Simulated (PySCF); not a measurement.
# MdS₂ (charge −1): frequency calculation

MdS₂, charge −1, computed with RKS-based B3LYP, Md Stuttgart RSC 1997 with ECP60, S def2-SVP; non-relativistic Hamiltonian with a scalar-relativistic core potential; density fitting (PySCF 2.14.0).

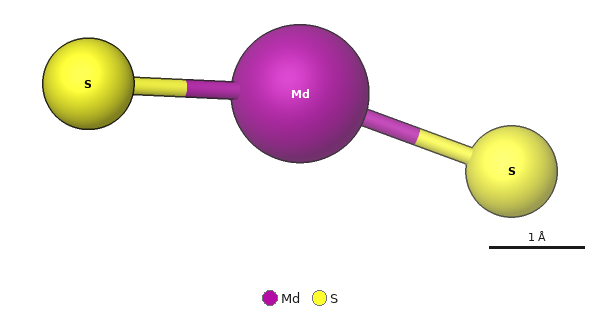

Figure 1. The input geometry (ball-and-stick view, seen at a tilt). Sticks mark near contacts. Bond lengths as drawn: Md–S 2.43 Å.

Summary

- outcome: converged
- total energy: −1687.500451 hartree
- HOMO: −0.59 eV
- LUMO: 1.53 eV
- zero-point energy: 0.001612 hartree
- wavenumbers, lowest and highest: 59 and 332 cm⁻¹
- hardware: 4 threads of AMD EPYC (Zen 3), 24 GiB of memory available, shared host
- wall time: 75 s (CPU time 4.6 min)
- peak memory: 1.6 GiB

Notes

Checks after the run noted: the SCF density has lower symmetry than the nuclear frame.

The input
```python
from pyscf import gto, scf, dft
mol = gto.M(atom='''
Md     0.086229     0.000000     0.000000
S     -0.348046     2.395542     0.000000
S     -0.348046    -2.395542     0.000000''',
    basis={'Md': 'Stuttgart RSC 1997', 'S': 'def2-SVP'},
    ecp={'Md': 'Stuttgart RSC 1997'},
    charge=-1, spin=0)
mf = dft.RKS(mol, xc='B3LYP')
mf.grids.atom_grid = (75, 302)
mf.grids.prune = None
aux = {'Md': 'AutoAux', 'S': 'def2-universal-JKFIT'}  # AutoAux: made from the orbital basis by basis_set_exchange (get_aux=1)
mf = mf.density_fit(auxbasis=aux)
mf.conv_tol = 1e-09
mf.diis_space = 10
mf.max_cycle = 60
mf.verbose = 4
mf.kernel()
```

The script is an equivalent of the set-up of the self-consistent field. The run itself was carried out by a driver, which started from the orbitals of the step before it where there was one and computed the further properties.

Run as:
```bash
OMP_NUM_THREADS=4 python axn.py task.json out
```

Output
```
init E= -1687.50045054692
  HOMO = -0.0215000561623654  LUMO = 0.0563953941532719  gap/eV = 2.11964
cycle= 1 E= -1687.50045052869  delta_E= 1.82e-08  |g|= 0.000493  |ddm|= 0.000246
  HOMO = -0.0214900805208849  LUMO = 0.0564736738386521  gap/eV = 2.12150
cycle= 2 E= -1687.50044934475  delta_E= 1.18e-06  |g|= 0.004  |ddm|= 0.002
  HOMO = -0.0214989221446854  LUMO = 0.0564044560923222  gap/eV = 2.11986
cycle= 3 E= -1687.50045054717  delta_E= -1.2e-06  |g|= 1.64e-05  |ddm|= 0.00177
  HOMO = -0.021498897327636  LUMO = 0.0564041139655475  gap/eV = 2.11985
cycle= 4 E= -1687.5004505472  delta_E= -2.96e-11  |g|= 4.29e-07  |ddm|= 1.09e-05
  HOMO = -0.0214989553096021  LUMO = 0.0564040680961463  gap/eV = 2.11985
Extra cycle  E= -1687.5004505472  delta_E= 2.27e-12  |g|= 7.18e-07  |ddm|= 3.09e-06
converged SCF energy = -1687.5004505472
```

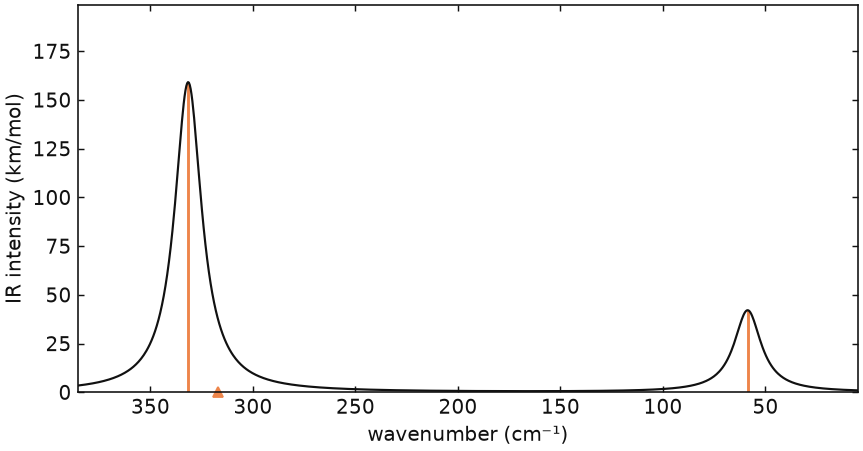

Figure 2. Harmonic infrared spectrum, unscaled: sticks (degenerate modes added up, dark ones marked on the axis) with a Lorentzian envelope of 16 cm⁻¹ full width, scaled to the tallest stick. 3 modes from 59 to 332 cm⁻¹, none imaginary. The strongest line is at 332 cm⁻¹ (159 km/mol). All modes, in cm⁻¹ (km/mol): 59 (42), 317 (0.5), 332 (159).
